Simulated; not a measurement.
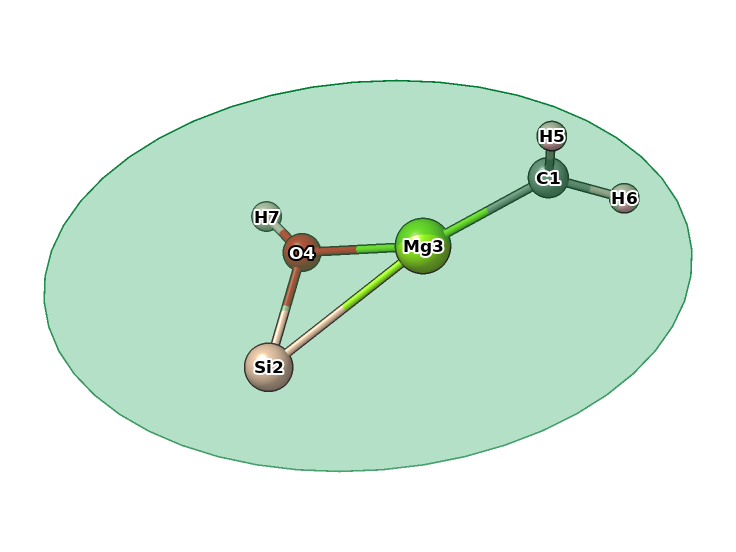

A disc through the centre of mass is drawn in. Atoms fade into the background with distance from the viewer. The species has charge +1 and is a spin singlet. Computed geometry: PBE-D4/def2-SVP optimisation. No frequency run is at hand to confirm it as a minimum.

Q: Is the plane of the disc a mirror plane of the structure?

A: No. The point group is Cs, with 1 mirror plane, and this plane isn't one of its mirror planes.

The calculation behind this (7 atoms in its input) took 41 s (wall time) on 2 threads of Arm Neoverse V1. The host was shared, and the program was a development build.
